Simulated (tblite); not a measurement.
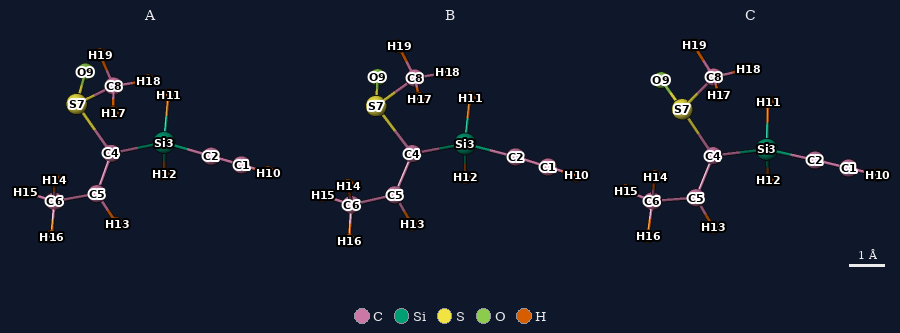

3 geometries from one relaxation of C₆H₁₀OSSi, in shuffled order. A ball-and-stick model, seen at a tilt.

Theory: tblite, GFN2-xTB geometry optimisation, gas phase. 

Put them in the order of the run, from the start to the converged end.

C, B, A. They are steps 0, 17, 97, at +1.170 eV, +0.087 eV relative to the last. The energy falls by 1.170 eV in 97 geometry steps. O9 moves most after the best rigid fit: 0.81 Å. Largest moves by element: O 0.81 Å, H 0.64 Å, S 0.40 Å, C 0.29 Å, Si 0.25 Å. Some distances before and after: S7–O9 1.527 → 1.467 Å, S7–C8 1.792 → 1.852 Å, C2–Si3 1.799 → 1.857 Å, C4–S7 1.769 → 1.816 Å. Among the angles between lasting bonds that change: C4–S7–C8 113.2° → 93.5°, C8–S7–O9 113.6° → 105.8°, C2–Si3–C4 111.1° → 103.4°. Groups turn about C4–S7 by about 30°.

Cost: the GFN2-xTB geometry optimisation behind this (19 atoms in its input) took 0.94 s of wall time on one thread of Arm Neoverse V1, with a peak memory of 0.18 GiB. The host was shared with other jobs, which can slow a run.
